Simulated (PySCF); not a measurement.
```xyz
3
charge 0, multiplicity 1
H     1.0214   -0.9628    0.9961
O     1.0956   -0.2909    1.6772
H     2.0177   -0.0257    1.6663
```

Work out the structure from the coordinates.

The molecule is H₂O. This geometry has C2v symmetry. Coordination: 1 O bent.

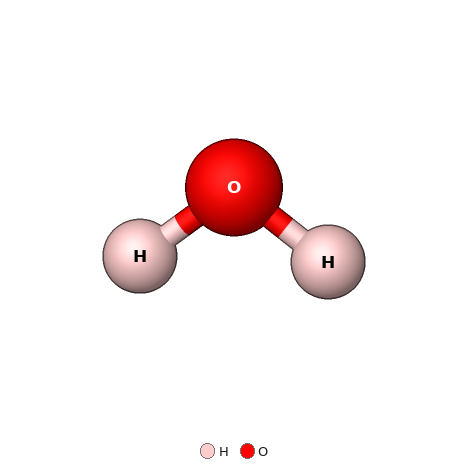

Figure made from data computed with PySCF.

Cost: the CCSD(T)/def2-TZVPP run behind this (3 atoms in its input) needed 6.2 s of wall time on 4 threads of Intel Xeon at 2.5 GHz. The host was shared with other jobs, which can slow a run.
